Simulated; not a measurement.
# Bands, cutoff and cost in G0W0 for BiTeBr (2H monolayer (Janus)), part 2 of 2

Aim: see how the G0W0 gap of BiTeBr (2H monolayer (Janus)) on PBE moves with empty bands and screening cutoff, and what each rung costs.

G0W0 on PBE, plane waves, PAW. Known limits of the many-body steps: not at the basis limit; coarse mesh for a sheet; no spin-orbit coupling.

So far. Step 4 (636 empty bands, screening to 70 eV): Against the run with 6×6×1 mesh, 295 empty bands, screening to 42 eV, the gap moves by +0.09 eV.

## 5. 1168 empty bands, screening to 105 eV

The input, input.yaml:

```yaml
crystal:
  lattice:
    - [4.2283714997, 0.0, 0.0]
    - [-2.1141857498, 3.6618771354, 0.0]
    - [0.0, 0.0, 30.9]
  atoms:
    - { symbol: Bi, position: [0.3333333333, 0.6666666667, 0.5025204869] }
    - { symbol: Te, position: [0.6666666667, 0.3333333333, 0.5623106309] }
    - { symbol: Br, position: [0.6666666667, 0.3333333333, 0.4376893691] }
  periodic: [true, true, false]
kpoints:
  mp_grid: { grid: [6, 6, 1] }
hamiltonian:
  xc: pbe
scf:
  occupations: { method: fixed }
gw:
  n_empty_bands: 1168
  ecut_chi: 105.0
  qp_bands: [v2, c2]
  qp_kpoints: band_edges
  screening: { model: contour_deformation }
```

Started as:

```bash
$ dft run input.yaml --threads 8 --pin off --max-ram 13824MiB --backend cpu --events-out ev --progress --plain --runs-dir out
```

Numbers of over 12 decimals in the logs are rounded to 6 here.

The log of the run:

```text
[...]
Crystal: 3 atoms, lattice volume = 478.449 Å³
Basis set: ecut = 420 eV, 9301 PW (Γ)
Bands: 23, of which v1, the nominal top of the filled ones, is band 19 counted from 1 (18 counted from 0)
Symmetry: 6 space group operations
[...]
k-points: 7 of 36 (time reversal used)
[...]
1    21     -3.4180   -10.1637    -3.3448   -13.8483  0.7245    -3.0741    -3.0782  root
[...]
6    18     -6.8787   -16.8791     1.6111   -14.5526  0.6994    -7.6169    -7.5941  root
     6    19     -6.7134   -17.3522     1.9489   -14.6422  0.6938    -7.5013    -7.4745  root
     6    20     -4.3892    -9.0938    -2.8656   -12.2113  0.7379    -4.1356    -4.1373  root
     6    21     -2.4793    -9.9892    -3.5690   -13.9203  0.7082    -2.1114    -2.1172  root
[key lines of the parts left out:]
SCF converged after 9 iterations
Free energy (F): -22160.831266 eV
Fermi energy:    -6.248097 eV
```

Elapsed: 24 min, on 8 threads of Arm Neoverse V2, shared host; peak memory 10 GiB.

This step gave:

* bands summed: 1187
* plane waves in the screening matrix: 1203
* G0W0 gap on the mesh: 2.802 eV
* k of the valence top: 0, 0, 0
* k of the conduction bottom: 0.3333, 0.3333, 0
* starting gap on the mesh: 1.859 eV
* least direct G0W0 gap on the computed points: 3.222 eV

Against the run with 6×6×1 mesh, 636 empty bands, screening to 70 eV, the gap moves by +0.03 eV.

## 6. Changing the k mesh: 3×3×1 mesh, 295 empty bands, screening to 42 eV

A second mesh at equal bands and cutoff isolates the sampling error. Bands and cutoff differ from the step before, so it is read against an earlier run that matches them.

input.yaml: that of step 5 with these lines changed.

```diff
@@ -11,3 +11,3 @@
 kpoints:
-  mp_grid: { grid: [6, 6, 1] }
+  mp_grid: { grid: [3, 3, 1] }
 hamiltonian:
@@ -17,4 +17,4 @@
 gw:
-  n_empty_bands: 1168
-  ecut_chi: 105.0
+  n_empty_bands: 295
+  ecut_chi: 42.0
   qp_bands: [v2, c2]
```

The log of the run:

```text
[...]
Crystal: 3 atoms, lattice volume = 478.449 Å³
Basis set: ecut = 420 eV, 9301 PW (Γ)
Bands: 23, of which v1, the nominal top of the filled ones, is band 19 counted from 1 (18 counted from 0)
Symmetry: 6 space group operations
[...]
k-points: 3 of 9 (time reversal used)
[...]
1    20     -4.1868    -9.1555    -2.8114   -12.4015  0.7347    -3.7460    -3.7522  root
     1    21     -3.0312   -10.2405    -3.1461   -14.0209  0.7116    -2.3754    -2.3969  root
     2    18     -6.8512   -16.7708     2.0150   -14.5246  0.6985    -7.0847    -7.0824  root
     2    19     -6.6887   -17.1860     2.3132   -14.6051  0.6949    -6.9594    -6.9564  root
     2    20     -4.3341    -9.0584    -2.7056   -12.1854  0.7310    -3.9070    -3.9127  root
     2    21     -2.4370   -10.0382    -3.2320   -13.8899  0.7159    -1.8006    -1.8173  root
[key lines of the parts left out:]
SCF converged after 8 iterations
Free energy (F): -22160.755121 eV
Fermi energy:    -6.178316 eV
```

Elapsed: 21 s, on 8 threads; peak memory 2.7 GiB; 2.1 min of CPU time.

Numbers from this step:

| Property | Result |
| --- | --- |
| bands summed | 314 |
| plane waves in the screening matrix | 285 |
| G0W0 gap on the mesh | 2.462 eV |
| k of the valence top | 0, 0, 0 |
| k of the conduction bottom | 0.3333, 0.3333, 0 |
| starting gap on the mesh | 1.844 eV |
| least direct G0W0 gap on the computed points | 2.965 eV |

Against the run with 6×6×1 mesh, 295 empty bands, screening to 42 eV, the gap moves by −0.22 eV.

## 7. The runs together

Times are wall times on 8 threads of Arm Neoverse V2, shared host, good to a factor of about two.

```
 mesh        files            frequency  bands summed  cutoff (eV)  start (eV)  G0W0 (eV)     time  host memory (GiB)
6×6×1  default PAW  contour deformation           123           21       1.859      2.597     16 s                2.1
6×6×1  default PAW  contour deformation           314           42       1.859      2.679     61 s                5.8
6×6×1  default PAW  contour deformation           655           70       1.859      2.768  4.7 min                 11
6×6×1  default PAW  contour deformation          1187          105       1.859      2.802   24 min                 10
3×3×1  default PAW  contour deformation           314           42       1.844      2.462     21 s                2.7
```

The parts of the quasiparticle energy at the two band edges (eV; QP = start + Σx + Σc − Vxc):

```
       run               edge  start      Σx     Σc     Vxc     Z     QP
 123 bands        valence top  -6.25  -16.09   1.72  -14.40  0.73  -6.22
 123 bands  conduction bottom  -4.39   -9.09  -2.35  -12.21  0.75  -3.63
 314 bands        valence top  -6.25  -16.09   1.43  -14.40  0.73  -6.51
 314 bands  conduction bottom  -4.39   -9.09  -2.56  -12.21  0.74  -3.83
 655 bands        valence top  -6.25  -16.09   1.17  -14.40  0.72  -6.77
 655 bands  conduction bottom  -4.39   -9.09  -2.73  -12.21  0.74  -4.01
1187 bands        valence top  -6.25  -16.09   1.00  -14.40  0.72  -6.94
1187 bands  conduction bottom  -4.39   -9.09  -2.87  -12.21  0.74  -4.14
```

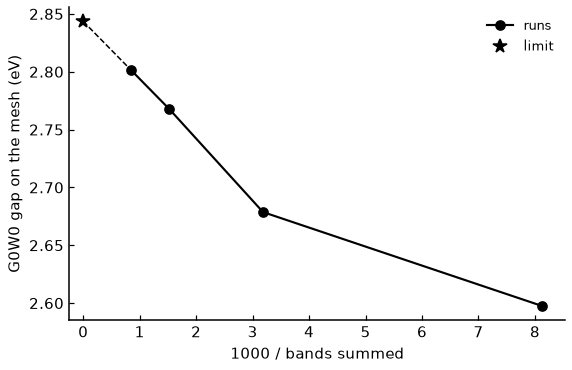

The gap against one over the number of bands; the dashed line carries the two highest rungs to the limit.

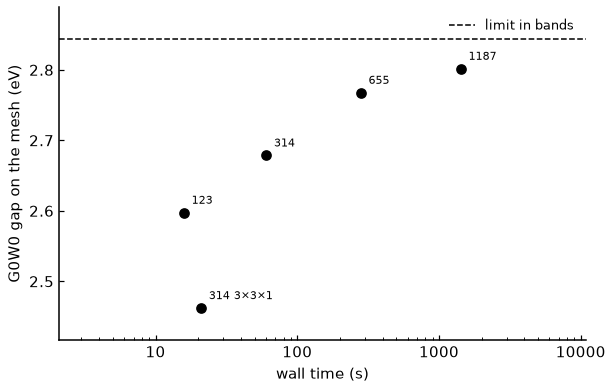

Result against wall time.

## 8. Results

| Quantity | Value |
| --- | --- |
| 123 bands, 21 eV | 2.597 eV |
| 314 bands, 42 eV | 2.679 eV |
| 655 bands, 70 eV | 2.768 eV |
| 1187 bands, 105 eV | 2.802 eV |
| estimated limit in bands and cutoff | 2.84 eV |
| mesh and start | 6×6×1, PBE |

In words: A line in one over the bands through the two highest rungs gives 2.84 eV, +0.04 eV from the top rung; the pair below gives 2.85 eV, in fair agreement. The rungs stand 0.25 eV (123 bands), 0.16 eV (314 bands), 0.08 eV (655 bands) and 0.04 eV (1187 bands) from it. From 123 to 1187 bands the gap moves by +0.20 eV while the time grows 90-fold. Σc changes by −0.72 eV at the valence top and −0.51 eV at the conduction bottom, so the levels themselves move more than the gap between them. On the 3×3×1 mesh in place of 6×6×1 the gap differs by −0.22 eV, of which −0.01 eV is already in the start. The cheapest rung within 0.1 eV of this estimate is that with 655 bands (4.7 min). Where an edge is built on 6p states of lead, bismuth or thallium, scalar-relativistic gaps usually stand too wide, by a few tenths to over one eV. The mesh in the plane is coarse for a sheet; gap and any exciton binding can still move on denser ones. The many-body steps are scalar-relativistic: spin-orbit coupling is not in them.

[Paths, hosts, dates, memory and timing lines, banners, echoed tables and standing remarks are left out of the program output.]

[Logs are printed without paths, hosts, clocks, repeated set-up lines and the standing remarks that a program may print on its own settings, such as how far it seeks lower states.]

[Runs of the session that timed out or met a known fault of the program may be left out.]

[Cells called generated may have been cut or substituted from an entry of the Crystallography Open Database or the Materials Project.]

[Hosts, paths, dates, database ids (printed as entryN), source tags and the programs' standing remarks are cut or masked in the printed files.]
